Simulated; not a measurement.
# Zr on the Si site in SiC: how the atoms around it move

Zr on the Si site in SiC, a crystal with space group F4̄3m: charge state +1, in a supercell of 54 atoms whose total spin moment was set to 1 μB. The atoms were relaxed with r²SCAN.

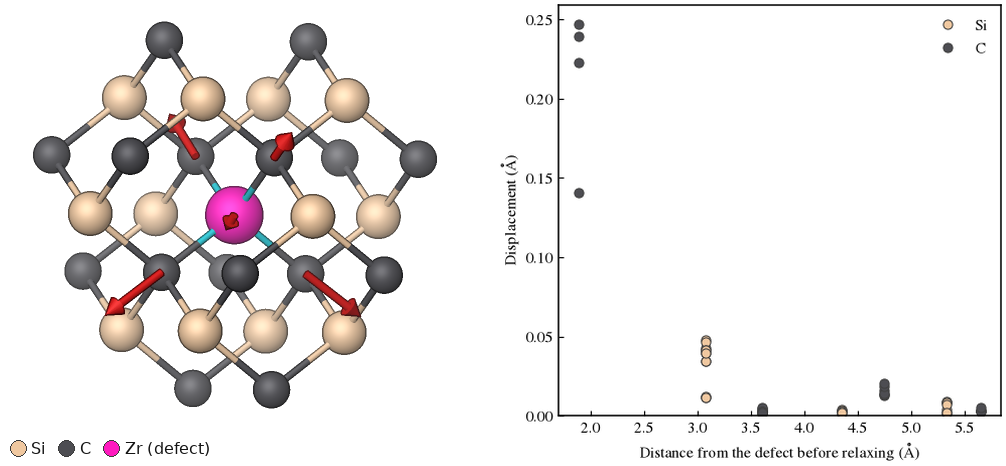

Left: the surroundings of the defect before relaxing, with arrows 6 times as long as the displacements. Right: how far each other atom moves.

The nearest neighbours of the Zr atom are four C. Their distance from it grows from 1.89 to 2.10 Å on average. The largest displacement of another atom is 0.25 Å; beyond 4.6 Å, half the shortest distance between a defect and its periodic image, no atom moves by more than 0.03 Å.

Cost of the run (relaxation of atoms, r2SCAN, spin-polarised, ZrSi26C27, 54 atoms, charge +1, k-mesh 2×2×2, cutoff 500 eV): 10 min of wall time on 4 threads of Arm Neoverse V1, shared host.
